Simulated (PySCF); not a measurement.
# C3H5FS2: runs on many settings

Which settings matter for C3H5FS2 (`FC1SCCS1`), and how do bad ones show?

Computed with PySCF 2.14.0, with density-fitted response routines of our own, on a single molecule in the gas phase. Atoms are numbered from 0 throughout.

## (1) The starting structure

11 atoms, charge 0, multiplicity 1; geometry from: GFN2-xTB.

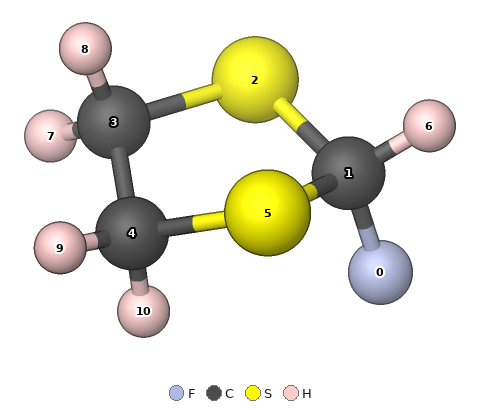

The starting geometry (fluorine light blue, carbon dark grey, sulfur yellow, hydrogen pink), atoms numbered; sticks join atoms by distance.

## (2) Indirect couplings: B97-D/pcSseg-1

Job settings and geometry (Å):

```
{"job": {"kind": "j", "xc": "B97-D", "basis": "pcSseg-1", "scf": {"aux": "def2-universal-jkfit"}}, "charge": 0, "multiplicity": 1}
F      2.001357    -1.248803    -0.081946
C      1.606979     0.038909     0.132606
S      0.735664     0.674018    -1.339322
C     -0.964112     0.478006    -0.674238
C     -0.913436    -0.423219     0.538574
S      0.497007     0.123583     1.554157
H      2.504131     0.633366     0.315576
H     -1.579859     0.057046    -1.467387
H     -1.324134     1.473540    -0.414162
H     -1.812739    -0.337920     1.144800
H     -0.745434    -1.465856     0.265379
```

With the program's defaults for keys left out, this is: B97-D/pcSseg-1 indirect spin-spin coupling, non-relativistic, gas phase.

Command:

```bash
OMP_NUM_THREADS=1 python probes_run.py task.json out
```

The driver reads the jobs from task.json and runs them one after another.

The log of the run:

```text
final grid: 95584 points
cycle   1  E = -1013.3083010661  dE =  6.343e-01  |g| = 5.676e-01  |ddm| = 3.195e+00
cycle   2  E = -1013.1784694265  dE =  1.298e-01  |g| = 1.055e+00  |ddm| = 1.086e+00
cycle   3  E = -1013.3641108842  dE = -1.856e-01  |g| = 1.182e-01  |ddm| = 7.225e-01
cycle   4  E = -1013.3675597169  dE = -3.449e-03  |g| = 2.820e-02  |ddm| = 1.925e-01
cycle   5  E = -1013.3677349595  dE = -1.752e-04  |g| = 1.063e-02  |ddm| = 4.641e-02
cycle   6  E = -1013.3677561719  dE = -2.121e-05  |g| = 4.739e-03  |ddm| = 1.522e-02
cycle   7  E = -1013.3677617462  dE = -5.574e-06  |g| = 1.029e-03  |ddm| = 5.566e-03
cycle   8  E = -1013.3677619986  dE = -2.524e-07  |g| = 1.552e-04  |ddm| = 1.397e-03
cycle   9  E = -1013.3677620038  dE = -5.202e-09  |g| = 7.870e-05  |ddm| = 2.952e-04
cycle  10  E = -1013.3677620054  dE = -1.563e-09  |g| = 1.858e-05  |ddm| = 8.897e-05
cycle  11  E = -1013.3677620054  dE = -6.617e-11  |g| = 9.323e-06  |ddm| = 2.556e-05
converged SCF energy = -1013.3677620054

Indirect spin-spin couplings (Hz)
  i      j    bonds     total        FC       PSO       DSO        SD
  0 F    1 C    1   -296.121  -294.587   -11.605     1.092     8.979
  0 F    2 S    2     36.936    21.248     7.435    -0.001     8.254
  0 F    3 C    3     -1.399    -0.784    -0.294    -0.139    -0.182
  0 F    4 C    3     -1.829    -0.986    -0.872     0.062    -0.033
  0 F    5 S    2     24.071    13.308     3.324    -0.004     7.443
  0 F    6 H    2     49.698    49.598     3.251    -0.585    -2.566
  0 F    7 H    4      1.996     2.203     0.838    -0.798    -0.247
  0 F    8 H    4      8.965     9.085     1.573    -1.541    -0.151
  0 F    9 H    4     -0.727    -0.079     0.901    -1.314    -0.234
  0 F   10 H    4      2.615     2.522    -1.038     1.262    -0.130
  1 C    2 S    1    -13.128   -10.989    -2.203     0.064         -
  1 C    3 C    2     -0.188    -0.129    -0.114     0.055         -
  1 C    4 C    2      1.092     1.244    -0.237     0.085         -
  1 C    5 S    1    -13.064   -10.526    -2.603     0.064         -
  1 C    6 H    1    179.443   178.291    -0.313     1.465         -
  1 C    7 H    3      3.390     3.561     0.132    -0.303         -
  1 C    8 H    3      0.280     0.349     0.052    -0.122         -
  1 C    9 H    3      8.554     8.745     0.200    -0.392         -
  1 C   10 H    3      1.521     1.554    -0.257     0.224         -
  2 S    3 C    1     -7.215    -8.233     0.971     0.046         -
  2 S    4 C    2     -0.437     0.116    -0.561     0.007         -
  2 S    6 H    2      5.672     6.102    -0.421    -0.009         -
  2 S    7 H    2      3.777     3.628     0.167    -0.018         -
  2 S    8 H    2      0.980     1.111    -0.117    -0.014         -
  2 S    9 H    3      2.173     2.242     0.049    -0.118         -
  2 S   10 H    3      0.250     0.288    -0.032    -0.006         -
  3 C    4 C    1     46.258    47.125    -1.135     0.268         -
  3 C    5 S    2      0.599     1.355    -0.764     0.009         -
  3 C    6 H    3      4.511     4.642     0.255    -0.386         -
  3 C    7 H    1    146.682   145.087     0.611     0.984         -
  3 C    8 H    1    149.498   147.914     0.565     1.019         -
  3 C    9 H    2     -1.071    -1.114     0.084    -0.042         -
  3 C   10 H    2     -1.565    -1.490    -0.080     0.005         -
  4 C    5 S    1     -6.649    -7.222     0.526     0.047         -
  4 C    6 H    3      4.890     5.026     0.317    -0.453         -
  4 C    7 H    2     -0.838    -0.900     0.091    -0.029         -
  4 C    8 H    2     -3.124    -3.070    -0.048    -0.006         -
  4 C    9 H    1    144.672   143.046     0.622     1.004         -
  4 C   10 H    1    152.993   151.412     0.499     1.083         -
  5 S    6 H    2      5.886     6.309    -0.412    -0.011         -
  5 S    7 H    3      2.654     2.815    -0.041    -0.119         -
  5 S    8 H    3     -0.114     0.036    -0.153     0.004         -
  5 S    9 H    2      4.516     4.286     0.249    -0.019         -
  5 S   10 H    2     -0.204    -0.089    -0.102    -0.013         -
  6 H    7 H    4     -0.750    -0.144     1.457    -2.063         -
  6 H    8 H    4     -0.725    -0.324     0.744    -1.145         -
  6 H    9 H    4     -0.470     0.141     1.485    -2.096         -
  6 H   10 H    4     -1.001    -0.528     1.380    -1.853         -
  7 H    8 H    2     -9.026    -9.341     2.348    -2.033         -
  7 H    9 H    3      1.032     0.953     0.855    -0.777         -
  7 H   10 H    3      3.094     2.809     0.018     0.266         -
  8 H    9 H    3      3.245     2.962     0.077     0.206         -
  8 H   10 H    3     10.070    10.305     2.252    -2.487         -
  9 H   10 H    2    -10.429   -10.761     2.256    -1.924         -
```

Wall time 16 s (1 thread of Arm Neoverse V2, shared host).

The basis is not made for couplings: without tight functions at the nuclei these values are rough.

A choice of the couplings up to four bonds, sorted by the number of bonds, with means over like pairs; isotopes 13C, 19F, 1H, 33S:

| pair | bonds | J (Hz) | Fermi contact (Hz) | dihedral (°) |
| --- | --- | --- | --- | --- |
| F0–C1 | 1 | -296.1 | -294.6 | – |
| C1–H6 | 1 | 179.4 | 178.3 | – |
| C3–H7 | 1 | 149.8 | 148.2 | – |
| C3–H8 | 1 | 147.1 | 145.5 | – |
| C3–C4 | 1 | 46.3 | 47.1 | – |
| C1–S2 | 1 | -13.1 | -10.8 | – |
| S2–C3 | 1 | -6.9 | -7.7 | – |
| F0–H6 | 2 | 49.7 | 49.6 | – |
| F0–S2 | 2 | 30.5 | 17.3 | – |
| H7–H8 | 2 | -9.7 | -10.1 | – |
| S2–H6 | 2 | 5.8 | 6.2 | – |
| S2–H8 | 2 | 2.7 | 2.7 | – |
| C3–H9 | 2 | -2.1 | -2.1 | – |
| S2–H7 | 2 | 1.8 | 1.8 | – |
| C3–H10 | 2 | -1.2 | -1.2 | – |
| H7–H9 | 3 | 5.6 | 5.6 | – |
| C3–H6 | 3 | 4.7 | 4.8 | – |
| C1–H8 | 3 | 4.4 | 4.5 | – |
| H8–H9 | 3 | 3.2 | 3.0 | 45 |
| H7–H10 | 3 | 3.1 | 2.8 | 45 |
| C1–H7 | 3 | 2.5 | 2.6 | – |
| F0–C3 | 3 | -1.6 | -0.9 | – |
| S2–H10 | 3 | 1.5 | 1.6 | – |
| S2–H9 | 3 | 1.0 | 1.1 | – |
| F0–H8 | 4 | 4.1 | 4.5 | – |
| F0–H7 | 4 | 2.3 | 2.4 | – |

Means hide unlike values in this fixed geometry: H7–H9 from 1.0 to 10.1 Hz; C1–H8 from 0.3 to 8.6 Hz; F0–H8 from -0.7 to 9.0 Hz. They hold only if the pairs exchange fast.

The spin-dipole term was solved for some atoms only; pairs without it lack that part.

The response was solved for the nuclei of C, F, H alone, so couplings that need other nuclei can be missing.

Quadrupole couplings from the field gradients of the same density:

| atom | isotope | eQq/h (MHz) | η |
| --- | --- | --- | --- |
| S2 | 33S | 48.9 | 0.62 |
| S5 | 33S | 48.6 | 0.56 |

## (3) J couplings: wB97X-D/def2-SVP

Same as in step 2 but for these lines:

```diff
@@ -1,2 +1,2 @@
-{"job": {"kind": "j", "xc": "B97-D", "basis": "pcSseg-1", "scf": {"aux": "def2-universal-jkfit"}}, "charge": 0, "multiplicity": 1}
+{"job": {"kind": "j", "xc": "wB97X-D", "basis": "def2-SVP", "scf": {"guess": "huckel"}}, "charge": 0, "multiplicity": 1}
 F      2.001357    -1.248803    -0.081946
```

Method: wB97X-D/def2-SVP indirect spin-spin coupling, non-relativistic, gas phase.

The log of the run:

```text
final grid: 95584 points
cycle   1  E = -1010.4059017806  dE = -9.746e-02  |g| = 3.462e+00  |ddm| = 5.392e+00
cycle   2  E = -1009.8754571906  dE =  5.304e-01  |g| = 3.451e+00  |ddm| = 5.998e+00
cycle   3  E = -1013.0384138701  dE = -3.163e+00  |g| = 2.256e-01  |ddm| = 3.882e+00
cycle   4  E = -1013.0516188910  dE = -1.321e-02  |g| = 1.323e-01  |ddm| = 5.344e-01
cycle   5  E = -1013.0556409829  dE = -4.022e-03  |g| = 4.150e-02  |ddm| = 1.558e-01
cycle   6  E = -1013.0561017037  dE = -4.607e-04  |g| = 6.728e-03  |ddm| = 5.296e-02
cycle   7  E = -1013.0561227712  dE = -2.107e-05  |g| = 2.514e-03  |ddm| = 1.907e-02
cycle   8  E = -1013.0561251194  dE = -2.348e-06  |g| = 9.420e-04  |ddm| = 7.148e-03
cycle   9  E = -1013.0561254141  dE = -2.947e-07  |g| = 2.928e-04  |ddm| = 2.325e-03
cycle  10  E = -1013.0561254425  dE = -2.841e-08  |g| = 6.747e-05  |ddm| = 6.446e-04
cycle  11  E = -1013.0561254445  dE = -1.959e-09  |g| = 2.987e-05  |ddm| = 2.121e-04
cycle  12  E = -1013.0561254448  dE = -3.070e-10  |g| = 9.667e-06  |ddm| = 5.848e-05
converged SCF energy = -1013.0561254448

Indirect spin-spin couplings (Hz)
  i      j    bonds     total        FC       PSO       DSO        SD
  0 F    1 C    1   -348.544  -359.548     0.432     1.132     9.440
  0 F    2 S    2     38.608    24.303     7.811     0.002     6.493
  0 F    3 C    3     -1.577    -1.239    -0.021    -0.133    -0.184
  0 F    4 C    3     -1.711    -1.217    -0.513     0.066    -0.048
  0 F    5 S    2     26.786    16.033     4.868    -0.002     5.887
  0 F    6 H    2     70.087    68.837     4.357    -0.524    -2.583
  0 F    7 H    4      1.814     1.951     0.870    -0.791    -0.215
  0 F    8 H    4      9.453     9.762     1.361    -1.529    -0.141
  0 F    9 H    4     -0.842    -0.225     0.892    -1.305    -0.204
  0 F   10 H    4      2.855     2.302    -0.595     1.262    -0.114
  1 C    2 S    1    -14.943   -13.314    -1.694     0.065         -
  1 C    3 C    2      0.583     0.620    -0.095     0.058         -
  1 C    4 C    2      3.369     3.475    -0.195     0.088         -
  1 C    5 S    1    -15.215   -13.205    -2.075     0.065         -
  1 C    6 H    1    226.255   225.203    -0.398     1.450         -
  1 C    7 H    3      3.900     4.101     0.098    -0.299         -
  1 C    8 H    3      0.020     0.081     0.059    -0.119         -
  1 C    9 H    3     10.171    10.415     0.144    -0.387         -
  1 C   10 H    3      1.631     1.611    -0.209     0.230         -
  2 S    3 C    1     -8.510    -9.684     1.127     0.048         -
  2 S    4 C    2     -0.635    -0.191    -0.451     0.008         -
  2 S    6 H    2      4.853     5.175    -0.315    -0.007         -
  2 S    7 H    2      3.607     3.406     0.217    -0.017         -
  2 S    8 H    2      1.145     1.256    -0.099    -0.012         -
  2 S    9 H    3      1.685     1.730     0.072    -0.117         -
  2 S   10 H    3      0.242     0.255    -0.008    -0.005         -
  3 C    4 C    1     82.519    83.075    -0.827     0.271         -
  3 C    5 S    2     -0.014     0.613    -0.637     0.009         -
  3 C    6 H    3      5.544     5.707     0.218    -0.381         -
  3 C    7 H    1    173.922   172.607     0.324     0.991         -
  3 C    8 H    1    172.015   170.687     0.305     1.023         -
  3 C    9 H    2     -3.511    -3.657     0.188    -0.042         -
  3 C   10 H    2     -4.676    -4.689     0.002     0.010         -
  4 C    5 S    1     -8.322    -9.156     0.786     0.049         -
  4 C    6 H    3      5.382     5.568     0.263    -0.448         -
  4 C    7 H    2     -4.218    -4.382     0.192    -0.029         -
  4 C    8 H    2     -5.958    -5.984     0.025    -0.000         -
  4 C    9 H    1    176.358   175.020     0.323     1.015         -
  4 C   10 H    1    170.135   168.791     0.258     1.086         -
  5 S    6 H    2      5.040     5.359    -0.309    -0.010         -
  5 S    7 H    3      2.077     2.212    -0.017    -0.118         -
  5 S    8 H    3     -0.038     0.084    -0.127     0.004         -
  5 S    9 H    2      4.164     3.869     0.314    -0.018         -
  5 S   10 H    2      0.137     0.224    -0.077    -0.011         -
  6 H    7 H    4     -1.143    -0.203     1.116    -2.056         -
  6 H    8 H    4     -0.911    -0.350     0.581    -1.142         -
  6 H    9 H    4     -0.945     0.004     1.140    -2.089         -
  6 H   10 H    4     -1.331    -0.546     1.061    -1.846         -
  7 H    8 H    2     -9.565    -9.510     1.944    -1.999         -
  7 H    9 H    3      1.068     1.085     0.753    -0.770         -
  7 H   10 H    3      3.511     3.112     0.130     0.269         -
  8 H    9 H    3      3.689     3.301     0.180     0.209         -
  8 H   10 H    3      8.795     9.488     1.779    -2.473         -
  9 H   10 H    2    -10.883   -10.859     1.866    -1.890         -
```

It took 20 s on 1 thread of Arm Neoverse V2, shared host; peak memory 0.69 GiB.

This basis has no tight s functions, so the Fermi-contact terms are rough.

Key values: J(F0,C1) -348.5 Hz, J(C1,H6) 226.3 Hz, J(C3,H8) 174.2 Hz (means over like pairs).

## (4) Indirect couplings: PBE0/def2-SVPD

Job settings and geometry (Å):

```
{"job": {"kind": "j", "xc": "PBE0", "basis": "def2-SVPD", "scf": {"guess": "random", "max_cycle": 51}}, "charge": 0, "multiplicity": 1}
F      1.941316    -1.211339    -0.079488
C      1.558770     0.037742     0.128628
S      0.713594     0.653797    -1.299142
C     -0.935189     0.463666    -0.654011
C     -0.886033    -0.410522     0.522417
S      0.482097     0.119876     1.507532
H      2.429007     0.614365     0.306109
H     -1.532463     0.055335    -1.423365
H     -1.284410     1.429334    -0.401737
H     -1.758357    -0.327782     1.110456
H     -0.723071    -1.421880     0.257418
```

With the program's defaults for keys left out, this is: PBE0/def2-SVPD indirect spin-spin coupling, non-relativistic, gas phase.

The log of the run:

```text
start from random orthonormal orbitals
final grid: 95584 points
cycle   1  E = -961.9984414097  dE = -6.521e+02  |g| = 9.249e+00  |ddm| = 3.484e+03
cycle   2  E = -884.8389354038  dE =  7.716e+01  |g| = 1.288e+01  |ddm| = 2.182e+02
cycle   3  E = -967.2788927579  dE = -8.244e+01  |g| = 8.839e+00  |ddm| = 2.762e+02
cycle   4  E = -969.7853142771  dE = -2.506e+00  |g| = 9.758e+00  |ddm| = 1.690e+02
cycle   5  E = -1011.7753919430  dE = -4.199e+01  |g| = 1.780e+00  |ddm| = 2.314e+01
cycle   6  E = -1008.6114755195  dE =  3.164e+00  |g| = 4.241e+00  |ddm| = 7.210e+00
cycle   7  E = -1012.6094818541  dE = -3.998e+00  |g| = 3.398e-01  |ddm| = 4.647e+00
cycle   8  E = -1012.6209139542  dE = -1.143e-02  |g| = 2.747e-01  |ddm| = 8.872e-01
cycle   9  E = -1012.6363165022  dE = -1.540e-02  |g| = 6.430e-02  |ddm| = 4.208e-01
cycle  10  E = -1012.6373597081  dE = -1.043e-03  |g| = 2.156e-02  |ddm| = 1.224e-01
cycle  11  E = -1012.6374585303  dE = -9.882e-05  |g| = 9.091e-03  |ddm| = 5.312e-02
cycle  12  E = -1012.6374766822  dE = -1.815e-05  |g| = 3.926e-03  |ddm| = 2.320e-02
cycle  13  E = -1012.6374806201  dE = -3.938e-06  |g| = 7.358e-04  |ddm| = 6.988e-03
cycle  14  E = -1012.6374807502  dE = -1.301e-07  |g| = 1.333e-04  |ddm| = 1.708e-03
cycle  15  E = -1012.6374807545  dE = -4.321e-09  |g| = 2.726e-05  |ddm| = 3.608e-04
cycle  16  E = -1012.6374807547  dE = -1.808e-10  |g| = 1.211e-05  |ddm| = 9.574e-05
converged SCF energy = -1012.6374807547

Indirect spin-spin couplings (Hz)
  i      j    bonds     total        FC       PSO       DSO        SD
  0 F    1 C    1   -385.481  -392.080    -2.583     1.250     7.932
  0 F    2 S    2     38.063    27.903     5.204     0.001     4.955
  0 F    3 C    3     -1.588    -1.051    -0.176    -0.155    -0.206
  0 F    4 C    3     -3.376    -2.686    -0.750     0.070    -0.011
  0 F    5 S    2     24.705    17.684     2.537    -0.003     4.487
  0 F    6 H    2     72.171    71.423     3.878    -0.576    -2.553
  0 F    7 H    4      3.163     3.508     0.792    -0.892    -0.246
  0 F    8 H    4     13.885    14.451     1.253    -1.720    -0.098
  0 F    9 H    4     -2.113    -1.156     0.738    -1.463    -0.232
  0 F   10 H    4      2.266     1.999    -1.066     1.409    -0.077
  1 C    2 S    1    -14.786   -13.225    -1.634     0.073         -
  1 C    3 C    2      0.032     0.082    -0.113     0.063         -
  1 C    4 C    2      1.899     2.026    -0.224     0.097         -
  1 C    5 S    1    -14.835   -12.917    -1.991     0.073         -
  1 C    6 H    1    219.133   217.849    -0.408     1.692         -
  1 C    7 H    3      4.236     4.468     0.104    -0.336         -
  1 C    8 H    3     -0.205    -0.120     0.050    -0.135         -
  1 C    9 H    3     11.474    11.745     0.163    -0.434         -
  1 C   10 H    3      1.864     1.866    -0.254     0.252         -
  2 S    3 C    1     -9.054   -10.119     1.012     0.053         -
  2 S    4 C    2     -0.907    -0.441    -0.475     0.008         -
  2 S    6 H    2      4.648     5.033    -0.378    -0.008         -
  2 S    7 H    2      3.351     3.175     0.194    -0.018         -
  2 S    8 H    2      0.437     0.556    -0.106    -0.013         -
  2 S    9 H    3      1.930     2.027     0.034    -0.131         -
  2 S   10 H    3      0.359     0.429    -0.064    -0.006         -
  3 C    4 C    1     83.770    84.395    -0.930     0.305         -
  3 C    5 S    2     -0.230     0.412    -0.652     0.010         -
  3 C    6 H    3      6.424     6.627     0.227    -0.430         -
  3 C    7 H    1    176.813   175.242     0.408     1.162         -
  3 C    8 H    1    179.507   177.942     0.365     1.200         -
  3 C    9 H    2     -4.986    -5.095     0.147    -0.039         -
  3 C   10 H    2     -5.919    -5.896    -0.041     0.018         -
  4 C    5 S    1     -9.008    -9.710     0.648     0.054         -
  4 C    6 H    3      6.509     6.735     0.278    -0.504         -
  4 C    7 H    2     -5.464    -5.589     0.149    -0.024         -
  4 C    8 H    2     -7.529    -7.530    -0.004     0.005         -
  4 C    9 H    1    174.912   173.304     0.422     1.187         -
  4 C   10 H    1    177.856   176.267     0.314     1.274         -
  5 S    6 H    2      4.938     5.340    -0.391    -0.010         -
  5 S    7 H    3      2.351     2.534    -0.050    -0.133         -
  5 S    8 H    3      0.023     0.185    -0.167     0.004         -
  5 S    9 H    2      4.033     3.790     0.262    -0.020         -
  5 S   10 H    2     -0.821    -0.728    -0.081    -0.012         -
  6 H    7 H    4     -1.343    -0.374     1.331    -2.300         -
  6 H    8 H    4     -0.946    -0.372     0.706    -1.281         -
  6 H    9 H    4     -1.073    -0.098     1.362    -2.337         -
  6 H   10 H    4     -1.290    -0.496     1.272    -2.067         -
  7 H    8 H    2    -11.596   -11.543     2.107    -2.160         -
  7 H    9 H    3      1.410     1.403     0.852    -0.845         -
  7 H   10 H    3      4.238     3.813     0.111     0.315         -
  8 H    9 H    3      4.212     3.789     0.178     0.245         -
  8 H   10 H    3      9.624    10.308     2.059    -2.743         -
  9 H   10 H    2    -12.703   -12.682     2.012    -2.033         -
```

Run time: 42 s. Hardware: 1 thread of Arm Neoverse V2, shared host; peak memory 0.73 GiB.

All coordinates were scaled by 0.97, so these values belong to a distorted geometry and are kept out of the summary. Its HOMO lies at -6.73 eV, against -5.53 eV in step 2 (B97-D/pcSseg-1), a different level, so the two don't compare directly.

## (5) NMR shieldings: TPSS/pcSseg-1

Job settings and geometry (Å):

```
{"job": {"kind": "nmr", "xc": "TPSS", "basis": "pcSseg-1", "pop": false, "scf": {"guess": "random", "max_cycle": 79}}, "charge": 0, "multiplicity": 1}
F      2.001357    -1.248803    -0.081946
C      1.606979     0.038909     0.132606
S      0.735664     0.674018    -1.339322
C     -0.964112     0.478006    -0.674238
C     -0.913436    -0.423219     0.538574
S      0.497007     0.123583     1.554157
H      2.504131     0.633366     0.315576
H     -1.579859     0.057046    -1.467387
H     -1.324134     1.473540    -0.414162
H     -1.812739    -0.337920     1.144800
H     -0.745434    -1.465856     0.265379
```

Level: TPSS/pcSseg-1.

The log of the run:

```text
NotImplementedError: meta-GGA GIAO
```

Run time: 32 s. Hardware: 1 thread of Arm Neoverse V2, shared host.

Diagnosis: This response code has no terms for the kinetic-energy density, so it refuses meta-GGA functionals here. Cure: take a GGA or a hybrid, or another code.

[end of part 1 of 2]
